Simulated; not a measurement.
## Electronic structure of H4NOP (SMILES NPO) in real space

The calculation's input:

```
crystal:
  periodic: [false, false, false]
  atoms:
    - { symbol: "N", position_ang: [-0.56, 0.2873, -0.5805] }
    - { symbol: P, position_ang: [0.1122, 0.2012, 0.931] }
    - { symbol: O, position_ang: [1.4638, -0.3604, 0.3147] }
    - { symbol: H, position_ang: [0.21844, 0.0988, -1.31028] }
    - { symbol: H, position_ang: [-1.22961, -0.53276, -0.74132] }
    - { symbol: H, position_ang: [-0.4576, -1.0066, 1.3599] }
    - { symbol: H, position_ang: [1.313, -0.8471, -0.4935] }
basis:
  gaussian: { orbitals: "6-31G*" }
hamiltonian:
  xc: pbe0
  dispersion: d4
relax:
  f_tol: 0.015
  max_steps: 40
output:
  orbitals: {}
```

Command:

```sh
dft run input.yaml --threads 1 --pin off --max-ram 2048MiB --backend cpu --events-out ev --progress --plain --runs-dir out
```

The fields are those of the relaxed geometry.

Computed with RKS PBE0-D4/6-31G* in the program.

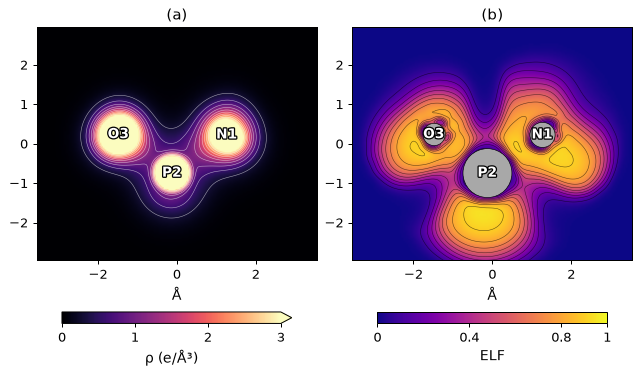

Figure 1. (a) total electron density; (b) ELF on the plane of atoms N1, P2 and O3. Grey discs cover the atomic cores in the ELF map.

Q: Describe what can be read from this map.

A: The section cuts through N, P and O sites.
P–O (1.67 Å): ρ is about 1.3 e/Å³ halfway; the ELF peaks at about 0.85 between the atoms, as expected for a polar covalent bond.
P–N (1.70 Å): the density is about 1.3 e/Å³ at the midpoint; the ELF peaks at about 0.90 between the atoms; a polar covalent bond.
The ELF also peaks beside P2, N1 and O3, away from the bonds: lone-pair regions.

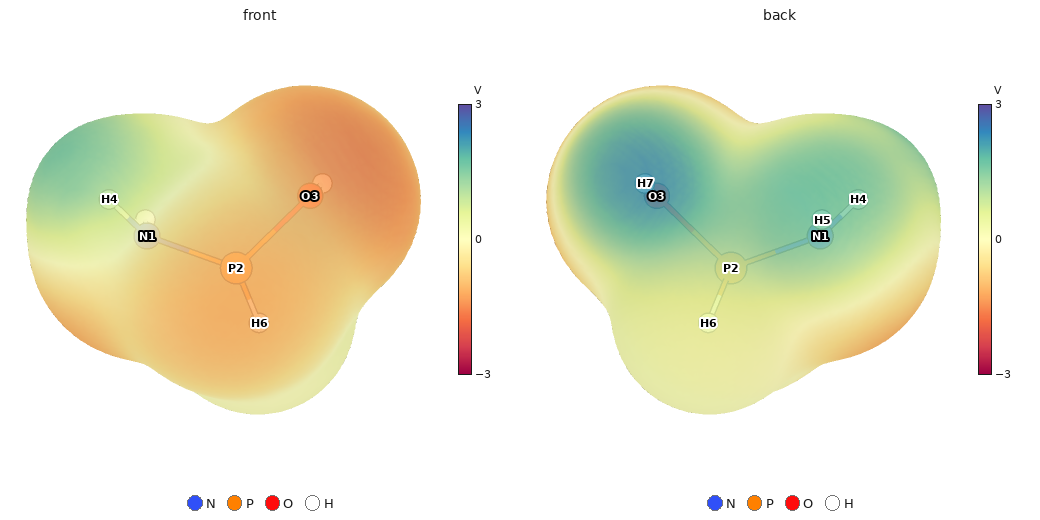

Figure 2. The molecular electrostatic potential painted on the density surface at 0.001 e/bohr³, seen from the front and from behind; the colour scale runs from red (negative) to blue (positive).

Q: Which sites attract a positive test charge, and which a negative one?

A: A positive charge is drawn to the negative regions and a negative charge to the positive ones. The most negative region (about −1.5 V) lies over O3, the most positive (about +2.2 V) over H7. O3 is a likely acceptor of a hydrogen bond.

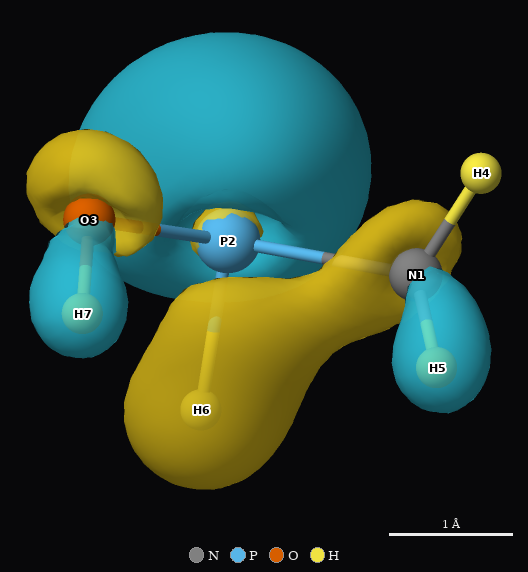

Figure 3. The HOMO at ±0.15 Å⁻³ᐟ² (yellow and cyan are the two phases), seen at an oblique angle.

Q: Describe this orbital and give its energy.

A: By Hirshfeld shares it lies mainly on P2 (about 70 %), H6 (about 10 %), O3 (about 5 %) and N1 (about 5 %); largely a lone pair of P2. Its energy is −7.05 eV.

The PBE0-D4/6-31G* relaxation behind this (7 atoms in its input) took 26 s of wall time on one thread of Arm Neoverse V1, with a peak memory of 0.13 GiB. The host was shared, so the time is rough. The program was a development build.
